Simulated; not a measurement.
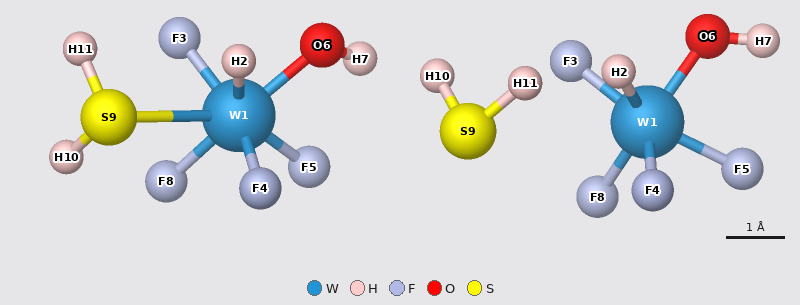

Two geometries of WH$_{4}$SOF$_{4}$, drawn at one scale. One is the start of a relaxation, the other its converged end. Style: ball-and-stick. Shown at a tilt.

Computed with RKS BHLYP/def2-SVP. (no spin polarisation; force threshold 0.03 eV/Å; at most 50 steps)

Which one is relaxed?

The left one is the relaxed one. The run was meant to prepare an end point of a later path (reaction) calculation, from a guessed geometry; whether the relaxed structure still is that end point isn't judged here. The atom that moves furthest after the best rigid fit is H10 (1.51 Å). By element the largest moves are H 1.51 Å, F 0.78 Å, S 0.75 Å, O 0.60 Å, W 0.29 Å. Among the contacts that change: W1–S9 3.619 → 2.755 Å, W1–F8 1.852 → 1.903 Å, W1–O6 1.862 → 1.898 Å, S9–H11 1.375 → 1.342 Å. New bonds form, among them: W1–S9 (3.62 → 2.75 Å). Among the angles between lasting bonds that change: F3–W1–F5 143.4° → 117.6°, F4–W1–O6 129.8° → 108.2°, F3–W1–F4 134.7° → 153.8°. Among other motions, groups turn about W1–O6 by about 40°. Over 33 accepted moves (38 points after the start) the energy falls by 6.69 kcal/mol. Largest force component: 0.78 eV/Å at the start, 0.028 eV/Å at the end. The line search rejected the trial steps at points 5, 19, 24, 34, 37 of the run, counted from 0. The forces were under the threshold at step 25 (counted from 0), but the run went on from there. Cost: 2.4 min on 4 threads of Arm Neoverse V1, on a shared host, peak memory 0.43 GiB.
